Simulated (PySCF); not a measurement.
C₃H₆F₂, SMILES C[C@H](F)CF, geometry in Å:

```xyz
11

C      1.2734     0.2601     0.0699
C      0.0218    -0.5605    -0.1337
F      0.0015    -1.0357    -1.4279
C     -1.2394     0.2305     0.1078
F     -2.3369    -0.5842     0.0828
H      1.2677     1.1462    -0.5834
H      1.3675     0.5932     1.1137
H      2.1570    -0.3422    -0.1821
H      0.0141    -1.4383     0.5377
H     -1.3444     1.0003    -0.6766
H     -1.1834     0.7294     1.0909
```

Simulated rotational absorption lines between 2 and 8 GHz at 10 K: rigid rotor with the equilibrium constants and dipole of one optimised conformer (PBE0-D3(BJ)/def2-SVP, PySCF 2.14.0), commonest isotopes; no centrifugal distortion, hyperfine structure, internal rotation or nuclear-spin weights; lines within 1 MHz of each other are summed. Lines of different type are drawn apart.

Question: What are the rotational constants, and what kind of rotor is it?

Answer: Rotational constants A, B, C = 8.574, 3.521, 2.730 GHz; Ray's κ = −0.73, an asymmetric top on the prolate side.

Question: Which dipole components drive the lines?

Answer:
|μa|, |μb|, |μc| = 1.43, 2.36, 0.02 D; b-type lines carry 85 % of the intensity in this range.

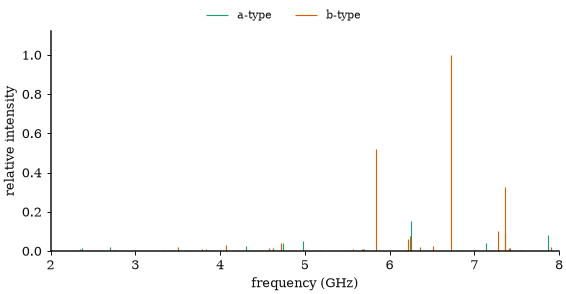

Caveats: coarse grid, loose stop and no frequency check, small forces are noise and the end may be a saddle.

Cost: the PBE0-D3(BJ)/def2-SVP geometry optimisation behind this (11 atoms in its input) took 12 s (wall time) on one thread (processor not recorded).
